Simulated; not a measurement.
# Phonons of Os-Pt-Os stack of (100) layers

The plan: relax Os-Pt-Os stack of (100) layers, check its phonons, and, if the lattice is stable, compute its Eliashberg function and ρ(T).

Program: an electronic-structure code. Level of theory: DFT PBE, scalar-relativistic, plane waves, PAW; PAW set soft_1. Results are calculated unless marked as measured.

### 1. Set-up

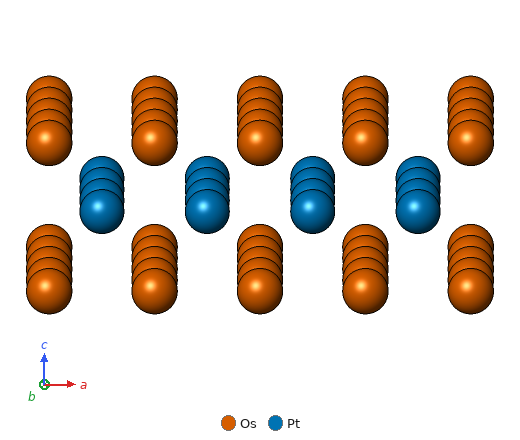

The starting structure, seen nearly edge on (osmium orange, platinum blue). 4×4×1 cells are drawn. Some periodic images of atoms are drawn too.

The cell holds 3 atoms: 2 Os and 1 Pt. Cell: a = 2.772 Å, b = 2.772 Å, c = 14.920 Å, α = 90.0°, β = 90.0°, γ = 90.0°. Vacuum lies along c.

### 2. Relaxation

Lattice constant and positions set the bands and the force constants, so the cell is relaxed first.

File input.yaml:

```yaml
crystal:
  lattice:
    - [2.77186, 0.0, 0.0]
    - [0.0, 2.77186, 0.0]
    - [0.0, 0.0, 14.92]
  atoms:
    - { symbol: Os, position: [0.0, 0.0, 0.36863271] }
    - { symbol: Pt, position: [0.5, 0.5, 0.5] }
    - { symbol: Os, position: [0.0, 0.0, 0.63136729] }
  periodic: [true, true, false]
kpoints:
  mp_grid: { grid: [10, 10, 1] }
hamiltonian:
  xc: pbe
  pseudopotentials: { kind: paw, paw: { folder: soft_1 } }
scf:
  occupations: { method: gaussian, width: 0.1 }
output:
  forces: true
  stress: true
  eigenvalues: true
  write_density: true
  write_potential: true
  elf: true
  volumetric_format: npy
relax:
  adjacent_minimum: "off"
  f_tol: 0.005
  max_steps: 80
  cell: { stress_2d_tol: 0.02 }
```

Started as:

```sh
> dft run input.yaml --threads 4 --pin off --max-ram 20480MiB --backend cpu --events-out ev --progress --plain --runs-dir out
```

Numbers of over 12 decimals in the logs are rounded to 6 here.

What it wrote:

```text
Warning: crystal.periodic: the lattice vector that does not repeat stood 0.000° off the slab's normal, 14.920 Å along it as the deck builds it. The run solves the slab on a vector along the normal, 31.640 Å long, with every atom where it was (on the deck's vector they left 11.00 Å outside them, and the widest stretch free of ions among them is 1.96 Å). A fractional position that the run reports is one of the run's ce [...]
crystal.periodic: the lattice vector that does not repeat stood 0.000° off the slab's normal, 14.920 Å along it as the deck builds it. The run solves the slab on a vector along the normal, 31.640 Å long, with every atom where it was (on the deck's vector they left 11.00 Å outside them, and the widest stretch free of ions among them is 1.96 Å). A fractional position that the run reports is one of the run's cell, which [...]
Engine: dft, aarch64-unknown-linux-gnu
Pseudopotentials: kind: paw
Pseudopotential: Os, paw, valence charge 16, recommended cutoff 420 eV (normal), soft_1/Os.paw
Pseudopotential: Pt, paw, valence charge 18, recommended cutoff 420 eV (normal), soft_1/Pt.paw
Functional definition: PBE
  parameter kappa = 0.804
  parameter beta = 0.066725
  exchange = pbe_x(kappa = kappa, mu = beta*pi^2/3)
  correlation = pbe_c(beta = beta)
Crystal: 3 atoms, lattice volume = 243.097 Å³
Basis set: ecut = 420 eV, 4845 PW (Γ), exchange–correlation on 40×40×432 points (8 copies of the dense FFT grid, shifted against one another)
Bands: 30, of which v1, the nominal top of the filled ones, is band 25 counted from 1 (24 counted from 0)
Symmetry: 16 space group operations
Space group: P4/mmm (ITA 123), of the structure as read, at distance tolerance 6.2e-5 Å
k-points: 21 of 100
Non-local potential: Os, projectors of the file, l = 0: 3, l = 1: 2, l = 2: 2, l = 3: 1
Non-local potential: Pt, projectors of the file, l = 0: 3, l = 1: 2, l = 2: 2, l = 3: 1
PAW form: soft (Blöchl's): semilocal exchange-correlation on the pseudo side does not see the compensation charge
PAW one-centre angular grid: Os, 590 points (default); XC on 64 Gauss nodes
PAW one-centre angular grid: Pt, 590 points (default); XC on 64 Gauss nodes
Initial density: superposition of atomic densities (neutral atoms: chi_scale 0, normalization atom)
Initial wavefunctions: pseudopotential atomic-orbital guess
Functional: x = pbe(κ = 0.804, μ = 0.219515), c = pbe(β = 0.066725)
SCF iter   1: F=—  HF=-35294.207442 eV  |F-HF|=—  |Δ(HF+E_count)|=         —  Δρ=6.65e-2  dr2=2.49e1  ethr=3.10e-3  ⟨swp⟩=13.4  Hψ=4682  notcnv=0
preconditioner: auto → LDOS  [metal: Δε(μ)=0.026 eV  Ē_g=4.921 eV  σ=0.100 eV  W_gap=0.15  n_scr=20 (ndim 8)  ℏωp=12.1 eV  f_vac=0.740  D(μ)=5.52/eV (n_scr^D=20)  β→1.0]
SCF iter   2: F=—  HF=-35292.829466 eV  |F-HF|=—  |Δ(HF+E_count)|=    1.38e0  Δρ=3.21e-2  dr2=4.67e0  ethr=3.10e-3  ⟨swp⟩=4.0  Hψ=1962  notcnv=0  defer=9
SCF iter   3: F=—  HF=-35292.093096 eV  |F-HF|=—  |Δ(HF+E_count)|=   7.36e-1  Δρ=1.61e-2  dr2=9.27e-1  ethr=3.10e-3  ⟨swp⟩=3.7  Hψ=1756  notcnv=0  defer=9
SCF iter   4: F=—  HF=-35291.985734 eV  |F-HF|=—  |Δ(HF+E_count)|=   1.07e-1  Δρ=6.27e-3  dr2=1.63e-1  ethr=1.85e-3  ⟨swp⟩=2.8  Hψ=1073  notcnv=0  defer=7
SCF iter   5: F=—  HF=-35291.976726 eV  |F-HF|=—  |Δ(HF+E_count)|=   9.01e-3  Δρ=8.26e-4  dr2=1.69e-3  ethr=3.25e-4  ⟨swp⟩=3.0  Hψ=1234  notcnv=0  defer=7
SCF iter   6: F=—  HF=-35291.977942 eV  |F-HF|=—  |Δ(HF+E_count)|=   1.22e-3  Δρ=4.32e-4  dr2=2.83e-4  ethr=3.38e-6  ⟨swp⟩=3.6  Hψ=1466  notcnv=0  defer=7
SCF iter   7: F=—  HF=-35291.977927 eV  |F-HF|=—  |Δ(HF+E_count)|=   1.45e-5  Δρ=1.69e-4  dr2=6.71e-5  ethr=5.67e-7  ⟨swp⟩=3.8  Hψ=1541  notcnv=0  defer=7
SCF iter   8: F=—  HF=-35291.977906 eV  |F-HF|=—  |Δ(HF+E_count)|=   2.10e-5  Δρ=5.70e-5  dr2=6.79e-6  ethr=1.34e-7  ⟨swp⟩=3.4  Hψ=1375  notcnv=0  defer=7
SCF iter   9: F=—  HF=-35291.977906 eV  |F-HF|=—  |Δ(HF+E_count)|=   7.72e-7  Δρ=2.93e-5  dr2=1.98e-6  ethr=1.36e-8  ⟨swp⟩=3.7  Hψ=1440  notcnv=0  defer=7
SCF iter  10: F=-35291.977905 eV  HF=-35291.977905 eV  |F-HF|=6.70e-9  |Δ(HF+E_count)|=   3.09e-7  Δρ=5.88e-6  dr2=8.00e-8  ethr=2.00e-10  ⟨swp⟩=22.5  Hψ=8458  notcnv=0
SCF 1 converged in 10 iterations: F = -35291.977905 eV  dr2 = 8.00e-8
  greatest PAW one-centre occupation: 1.000 electrons in one spin orbital (limit 2), on the Pt atom at site 1 (counted from 0), in its partial waves of l = 0
relax step   1: F+E_penalty+E_count = -35291.97790536 eV  Δ(F+E_penalty+E_count) = +0.000e0 eV  max|allowed force component| = 4.857e-1 eV/Å  Δτ_max = 0.0000 Å  P = -17.107 N/m  Ω = 243.097 Å³  fix = [c, alpha, beta]  reactions: c -0.000 N/m  (10 SCF iters, dr2 threshold 1.00e-7 eV, accepted)
Crystal: 3 atoms, lattice volume = 219.704 Å³
Basis set: ecut = 420 eV, 4325 PW (Γ), exchange–correlation on 40×40×432 points (8 copies of the dense FFT grid, shifted against one another)
Initial density: handed on by an earlier stage of this run
Initial wavefunctions: those handed on with the density
iter 1 solved again at ethr=1.15e-3 eV; its pass at ethr=3.10e-3 eV (dr2=5.75e-1 eV) is discarded
SCF iter   1: F=—  HF=-35292.322586 eV  |F-HF|=—  |Δ(HF+E_count)|=         —  Δρ=1.00e-2  dr2=5.74e-1  ethr=1.15e-3  ⟨swp⟩=1.8  Hψ=5158  notcnv=0
preconditioner: auto → LDOS  [metal: Δε(μ)=0.065 eV  Ē_g=5.755 eV  σ=0.100 eV  W_gap=0.33  n_scr=20 (ndim 8)  ℏωp=12.8 eV  f_vac=0.746  D(μ)=3.39/eV (n_scr^D=16)  β→1.0]
SCF iter   2: F=—  HF=-35292.304957 eV  |F-HF|=—  |Δ(HF+E_count)|=   1.76e-2  Δρ=9.56e-3  dr2=3.92e-1  ethr=1.15e-3  ⟨swp⟩=2.8  Hψ=1205  notcnv=0
SCF iter   3: F=—  HF=-35292.266244 eV  |F-HF|=—  |Δ(HF+E_count)|=   3.87e-2  Δρ=8.49e-4  dr2=2.14e-3  ethr=7.83e-4  ⟨swp⟩=2.4  Hψ=1086  notcnv=0  defer=8
SCF iter   4: F=—  HF=-35292.268656 eV  |F-HF|=—  |Δ(HF+E_count)|=   2.41e-3  Δρ=6.23e-4  dr2=8.27e-4  ethr=4.28e-6  ⟨swp⟩=4.0  Hψ=1608  notcnv=0  defer=8
SCF iter   5: F=—  HF=-35292.268382 eV  |F-HF|=—  |Δ(HF+E_count)|=   2.75e-4  Δρ=1.42e-4  dr2=3.89e-5  ethr=1.65e-6  ⟨swp⟩=3.3  Hψ=1439  notcnv=0  defer=8
SCF iter   6: F=—  HF=-35292.268354 eV  |F-HF|=—  |Δ(HF+E_count)|=   2.76e-5  Δρ=6.59e-5  dr2=2.08e-5  ethr=7.79e-8  ⟨swp⟩=4.2  Hψ=1580  notcnv=0  defer=8
SCF iter   7: F=—  HF=-35292.268354 eV  |F-HF|=—  |Δ(HF+E_count)|=   1.56e-7  Δρ=3.38e-5  dr2=4.94e-6  ethr=4.15e-8  ⟨swp⟩=2.2  Hψ=841  notcnv=0  defer=8
SCF iter   8: F=—  HF=-35292.268354 eV  |F-HF|=—  |Δ(HF+E_count)|=   9.30e-8  Δρ=1.03e-5  dr2=3.80e-7  ethr=9.88e-9  ⟨swp⟩=2.7  Hψ=1083  notcnv=0  defer=8
[...]
SCF iter   5: F=—  HF=-35292.436460 eV  |F-HF|=—  |Δ(HF+E_count)|=   7.17e-6  Δρ=6.10e-5  dr2=6.85e-6  ethr=1.72e-7  ⟨swp⟩=3.6  Hψ=1543  notcnv=0
SCF iter   6: F=—  HF=-35292.436464 eV  |F-HF|=—  |Δ(HF+E_count)|=   3.99e-6  Δρ=2.30e-5  dr2=7.09e-7  ethr=1.37e-8  ⟨swp⟩=4.3  Hψ=1640  notcnv=0
iter 7 did not close the SCF: its close was put off until two iterations running show no level that it waits for move by more than its bar (scf_convergence_deferred on its scf_iter line)
SCF iter   7: F=-35292.436464 eV  HF=-35292.436464 eV  |F-HF|=1.77e-7  |Δ(HF+E_count)|=   5.01e-7  Δρ=6.95e-6  dr2=7.68e-8  ethr=6.00e-10  ⟨swp⟩=23.9  Hψ=7809  notcnv=0
iter 8 did not close the SCF: its close was put off until two iterations running show no level that it waits for move by more than its bar (scf_convergence_deferred on its scf_iter line)
SCF iter   8: F=-35292.436464 eV  HF=-35292.436464 eV  |F-HF|=2.54e-8  |Δ(HF+E_count)|=   1.84e-7  Δρ=1.86e-6  dr2=9.66e-9  ethr=1.54e-10  ⟨swp⟩=12.9  Hψ=6061  notcnv=0
SCF iter   9: F=-35292.436464 eV  HF=-35292.436464 eV  |F-HF|=9.39e-9  |Δ(HF+E_count)|=   2.16e-8  Δρ=6.52e-7  dr2=1.34e-9  ethr=1.93e-11  ⟨swp⟩=12.6  Hψ=5788  notcnv=0
SCF 3 converged in 9 iterations: F = -35292.436464 eV  dr2 = 1.34e-9
relax step   3: F+E_penalty+E_count = -35292.43646428 eV  Δ(F+E_penalty+E_count) = -1.681e-1 eV  max|allowed force component| = 2.893e-1 eV/Å  Δτ_max = 0.0987 Å  P = -0.895 N/m  Ω = 219.625 Å³  energy of the carried Pulay correction = +2.231e-3 eV  fix = [c, alpha, beta]  reactions: c -0.000 N/m  (9 SCF iters, dr2 threshold 3.00e-7 eV, accepted)
[...]
relax step   4: F+E_penalty+E_count = -35292.45317717 eV  Δ(F+E_penalty+E_count) = -1.671e-2 eV  max|allowed force component| = 8.356e-2 eV/Å  Δτ_max = 0.0437 Å  P = +0.932 N/m  Ω = 215.984 Å³  energy of the carried Pulay correction = +2.598e-3 eV  fix = [c, alpha, beta]  reactions: c +0.000 N/m  (6 SCF iters, dr2 threshold 3.00e-7 eV, accepted)
[...]
relax step   5: F+E_penalty+E_count = -35292.45407409 eV  Δ(F+E_penalty+E_count) = -8.969e-4 eV  max|allowed force component| = 4.272e-3 eV/Å  Δτ_max = 0.0058 Å  P = +0.007 N/m  Ω = 216.463 Å³  energy of the carried Pulay correction = +2.550e-3 eV  fix = [c, alpha, beta]  reactions: c +0.000 N/m  (5 SCF iters, dr2 threshold 3.00e-7 eV, accepted)
[...]
relax step   6: F+E_penalty+E_count = -35292.45103822 eV  Δ(F+E_penalty+E_count) = +3.036e-3 eV  max|allowed force component| = 5.343e-3 eV/Å  Δτ_max = 0.0000 Å  P = +0.027 N/m  Ω = 216.463 Å³  fix = [c, alpha, beta]  reactions: c +0.000 N/m  stress off target by 2.66e-2 N/m on what of the cell is left free  SCF on the basis re-selected at this cell (its energy is not comparable with the rows above)  (9 SCF iters)
[...]
relax step   7: F+E_penalty+E_count = -35292.45104254 eV  Δ(F+E_penalty+E_count) = -4.317e-6 eV  max|allowed force component| = 3.029e-6 eV/Å  Δτ_max = 0.0006 Å  P = +0.001 N/m  Ω = 216.454 Å³  energy of the carried Pulay correction = +1.120e-6 eV  fix = [c, alpha, beta]  reactions: c +0.000 N/m  (5 SCF iters, dr2 threshold 1.78e-9 eV, accepted)
iter 1 solved again at ethr=3.19e-7 eV; its pass at ethr=3.10e-3 eV (dr2=1.59e-4 eV) is discarded
SCF iter   1: F=—  HF=-35292.450892 eV  |F-HF|=—  |Δ(HF+E_count)|=         —  Δρ=7.00e-7  dr2=7.03e-10  ethr=3.19e-7  ⟨swp⟩=7.1  Hψ=8160  notcnv=0
eigensolver tolerance schedule: the retry pair's looser diagonalisation over-reported the residual by 226597.96 of it (diagonalisation noise at an unbounded share of the residual, at the tolerance the schedule requests for it); recorded, not acted on — ethr = c·dr2/N_el stays at c = 1.0e-1
preconditioner: auto → LDOS  [metal: Δε(μ)=0.024 eV  Ē_g=5.461 eV  σ=0.100 eV  W_gap=0.14  n_scr=20 (ndim 8)  ℏωp=12.9 eV  f_vac=0.736  D(μ)=5.69/eV (n_scr^D=20)  β→1.0]
SCF iter   2: F=—  HF=-35292.451043 eV  |F-HF|=—  |Δ(HF+E_count)|=   1.50e-4  Δρ=8.76e-7  dr2=3.89e-9  ethr=1.41e-12  ⟨swp⟩=8.8  Hψ=3658  notcnv=0
SCF iter   3: F=—  HF=-35292.451043 eV  |F-HF|=—  |Δ(HF+E_count)|=   2.21e-9  Δρ=4.56e-7  dr2=8.01e-10  ethr=1.41e-12  ⟨swp⟩=3.4  Hψ=1349  notcnv=0
SCF iter   4: F=—  HF=-35292.451043 eV  |F-HF|=—  |Δ(HF+E_count)|=  4.15e-10  Δρ=2.68e-7  dr2=4.23e-10  ethr=1.41e-12  ⟨swp⟩=1.2  Hψ=650  notcnv=0
SCF iter   5: F=—  HF=-35292.451043 eV  |F-HF|=—  |Δ(HF+E_count)|=  8.00e-11  Δρ=4.98e-8  dr2=6.26e-12  ethr=1.00e-12  ⟨swp⟩=2.7  Hψ=1057  notcnv=0
SCF iter   6: F=-35292.451043 eV  HF=-35292.451043 eV  |F-HF|=7.28e-12  |Δ(HF+E_count)|=  3.64e-11  Δρ=2.35e-8  dr2=1.45e-12  ethr=1.00e-12  ⟨swp⟩=15.5  Hψ=4818  notcnv=0
SCF 8 converged in 6 iterations: F = -35292.451043 eV  dr2 = 1.45e-12
relax step   8: F+E_penalty+E_count = -35292.45104254 eV  Δ(F+E_penalty+E_count) = -7.421e-10 eV  max|allowed force component| = 1.522e-6 eV/Å  Δτ_max = 0.0000 Å  P = +0.001 N/m  Ω = 216.454 Å³  fix = [c, alpha, beta]  reactions: c +0.000 N/m  stress off target by 9.52e-4 N/m on what of the cell is left free  SCF on the basis re-selected at this cell (its energy is not comparable with the rows above)  (6 SCF iters)
basis re-selected at this cell: Δ(F+E_penalty+E_count) = -7.421e-10 eV, ΔP = -0.000 N/m vs the last step (what re-selecting the basis moved, of the pressure what is left beyond the Pulay correction that the steps carried, after the strain that the cell walked since its last selection, with what the two solves' SCF thresholds leave and, on support functions, any second-order correction that the steps lacked; it is no  [...]
SCF converged after 6 iterations
Free energy (F): -35292.451043 eV
Harris-Foulkes:  -35292.451043 eV  (|F-HF|=7.28e-12)
Internal energy: -35292.422617 eV  (E = F + TS)
E sigma→0 (E₀):  -35292.436830 eV
Entropy (-TS):   -0.028426 eV (-9.475 meV/atom)
Fermi energy:    -5.682975 eV
--- Per-component energies (eV) ---
  E_band       = -1784.235867
  E_kinetic    = 1575.746165
  E_local      = -199962.630506  (includes V_loc(G=0)·N_el)
  E_nonlocal   = 599.421061
  E_hartree    = 98789.757133
  E_xc         = -695.894985
  E_vxc        = -758.195889  (∫ρ·V_xc dr)
  E_paw        = -27578.872914  (= ΣΔE_a)
  E_vpaw       = -818.093017  (= ΣTr[D̂ρ^β])
  E_aug_tail   = 0.002048  (compensation charges beyond the density's cutoff)
  E_ewald      = 91980.049382
  E_smearing   = -0.028426  (= −TS)
  E_closure    = 0.000000  (closes the sum)
  Σ components = -35292.451043   (vs F -35292.451043, Δ=0.00e0)
--- Forces (eV/Å), atoms counted from 1 ---
  atom   1  Os     0.00000000    -0.00000000    -0.00000152
  atom   2  Pt    -0.00000000     0.00000000     0.00000000
  atom   3  Os    -0.00000000     0.00000000     0.00000152
  max |Σ_I F_I| component: 4.10e-28 eV/Å
--- 2D stress c σ (N/m, compression-positive) ---
        0.000952       0.000000       0.000000
        0.000000       0.000952      -0.000000
        0.000000      -0.000000       0.000000
  P = ½ c Tr σ = 0.0010 N/m
--- Band table (eV; the first three rows and the last of 21) ---
  k-point 0: bands = [... 21 lower, -8.2055, -6.5315, -6.4968, -5.2903, -5.2903, -4.8456, -4.2072, -4.2072, ... 1 higher]
  k-point 1: bands = [... 21 lower, -7.7079, -6.8882, -6.8651, -5.9965, -5.1100, -4.8308, -4.3208, -3.7428, ... 1 higher]
  k-point 2: bands = [... 21 lower, -7.7278, -7.5998, -7.0331, -6.5666, -4.8973, -4.7208, -4.4776, -4.0509, ... 1 higher]
  k-point 20: bands = [... 21 lower, -6.2237, -5.9318, -4.7314, -4.6837, -1.2957, -1.2945, -1.0778, -1.0778, ... 1 higher]
--- Relaxed structure (6 steps of the walk, 6 accepted, 2 SCFs on fresh bases) ---
  F+E_penalty+E_count = -35292.45104254 eV   max|allowed force component| = 1.522e-6 eV/Å   (the final SCF, on the basis selected at the relaxed cell)
  cell:  # Å, volume = 216.4544 Å³
    - [2.615562, 0, 0]
    - [0, 2.615562, 0]
    - [0, 0, 31.640000]
  atoms:
    - { symbol: Os, position: [0, 0, 0.170479] }
    - { symbol: Pt, position: [0.5, 0.5, 0.235777] }
    - { symbol: Os, position: [0, 0, 0.301076] }
```

Wall time 28 s (4 threads of Arm Neoverse V1, shared host); peak memory 0.62 GiB.

Relaxation path:

| step | energy less that of the first step (eV) | largest force component (eV/Å) | volume (Å³) |
| --- | --- | --- | --- |
| 1 | 0.0000 | 0.4857 | 243.10 |
| 2 | -0.2904 | 1.4945 | 219.70 |
| 3 | -0.4586 | 0.2893 | 219.62 |
| 4 | -0.4753 | 0.0836 | 215.98 |
| 5 | -0.4762 | 0.0043 | 216.46 |
| 6* | -0.4731 | 0.0053 | 216.46 |
| 7 | -0.4731 | 0.0000 | 216.45 |
| 8* | -0.4731 | 0.0000 | 216.45 |

Relaxation steps marked * repeat the geometry before them on a plane-wave basis chosen anew for their cell, so energy and pressure can jump there.

The run keeps the 16 symmetry operations that it works with, so distortions that break them were not tested.

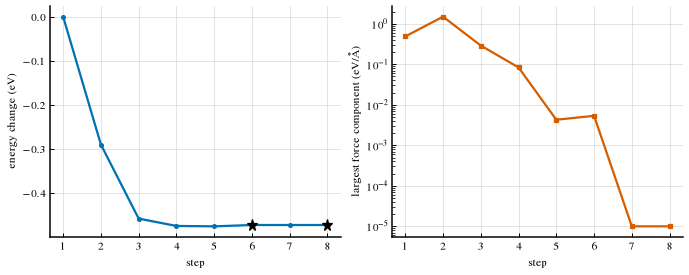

Energy and largest force along the relaxation. Stars mark steps on a basis chosen anew.

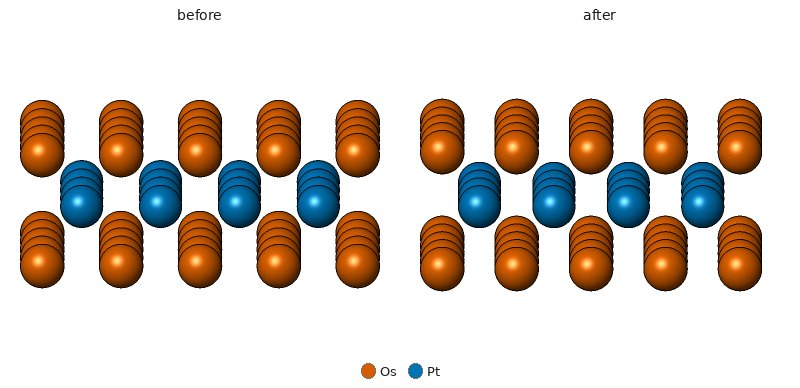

Before and after, at one scale.

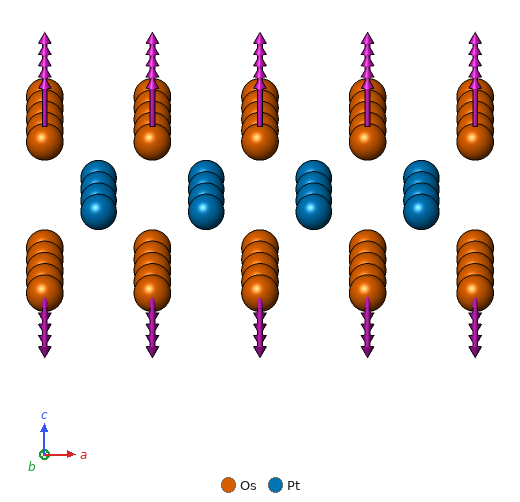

Displacements in the relaxation, exaggerated, measured against the changing cell; the longest in the cell stands for 0.11 Å. 4×4×1 cells are drawn. Some periodic images of atoms are drawn too.

| cell as run | before | after | change |
| --- | --- | --- | --- |
| a (Å) | 2.772 | 2.616 | -5.6 % |
| b (Å) | 2.772 | 2.616 | -5.6 % |

The atoms that moved most (Å, along periodic axes as changes of fractional coordinates times the final cell, across vacuum about the mean position):

| atom | dx | dy | dz | length |
| --- | --- | --- | --- | --- |
| Os1 | 0.000 | 0.000 | -0.106 | 0.106 |
| Os3 | 0.000 | 0.000 | 0.106 | 0.106 |

The relaxed structure:

```xyz
3
Lattice="2.6156 0.0000 0.0000 0.0000 2.6156 0.0000 0.0000 0.0000 31.6400" Properties=species:S:1:pos:R:3
Os    0.0000    0.0000    5.3940
Pt    1.3078    1.3078    7.4600
Os    0.0000    0.0000    9.5260
```

This step gave:

| Quantity | Value |
| --- | --- |
| metallic on mesh | yes |
| gap on the k-mesh | 0 eV |

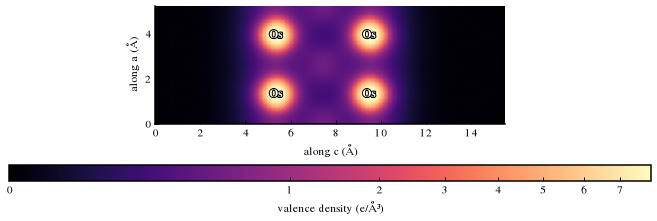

Valence density in the ca plane at fractional y = 1.000, with atoms of Os within 0.2 Å of it. It is the smooth field of the valence electrons, not physical close to the nuclei. The map starts off the cell's origin, so that atoms lie inside it. The colour scale is stretched toward low values. The far vacuum is left out of the map.

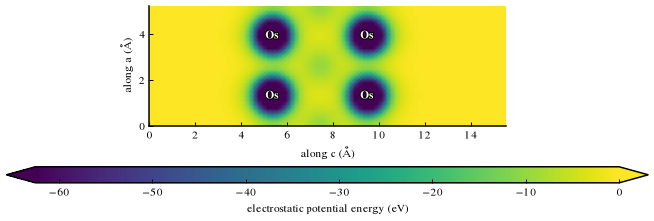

Electrostatic potential energy in the ca plane at fractional y = 1.000, with atoms of Os within 0.2 Å of it. With pseudopotentials it is smooth inside the atoms' cores, unlike the true potential. The map starts off the cell's origin, so that atoms lie inside it. The far vacuum is left out of the map.

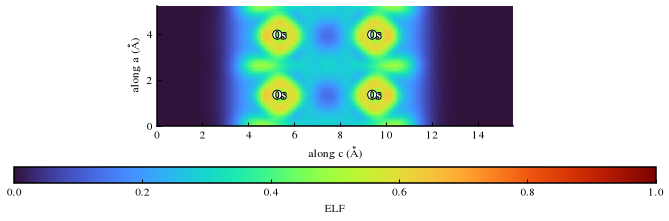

ELF in the ca plane at fractional y = 1.000, with atoms of Os within 0.2 Å of it. It is the smooth field of the valence electrons, not physical close to the nuclei. The map starts off the cell's origin, so that atoms lie inside it. The far vacuum is left out of the map.

The cell shrank by 5.6 % in its periodic edges. First to last step the energy falls by 0.473 eV, across changes of basis; the largest move, 0.11 Å, is that of Os1 and 1 other atom alike.

[end of part 1 of 3]

[Logs are printed without paths, hosts, clocks, repeated set-up lines and the standing remarks that a program may print on its own settings, such as how far it seeks lower states.]

[Hosts, paths, dates, database ids (printed as entryN), source tags and the programs' standing remarks are cut or masked in the printed files.]
